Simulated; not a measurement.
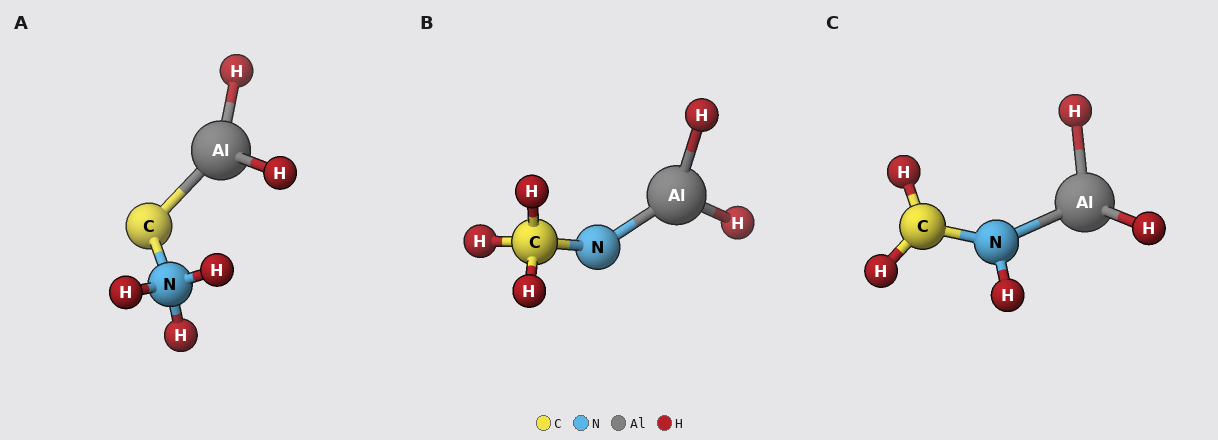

3 stationary structures of one formula. Charge −1, singlet. Geometries: PBE0-D4/def2-TZVPD. Electronic energies: RHF-CCSD(T) (frozen core)/def2-TZVPPD, without zero-point energy. No frequency run is at hand to confirm each as a minimum. Each is one conformer, not always the lowest.

### Which structure is the most stable?

B is lowest (Cs); C lies 19.0 kcal/mol above it (C1), A lies 90.6 kcal/mol above it (Cs).

Time and hardware: 3 timed runs behind this (CCSD(T)/def2-TZVPPD; inputs of 8 atoms) needed 63 to 74 s of wall time each, on 2 threads of Arm Neoverse V1. The hosts were shared with other jobs. The program was a development build.
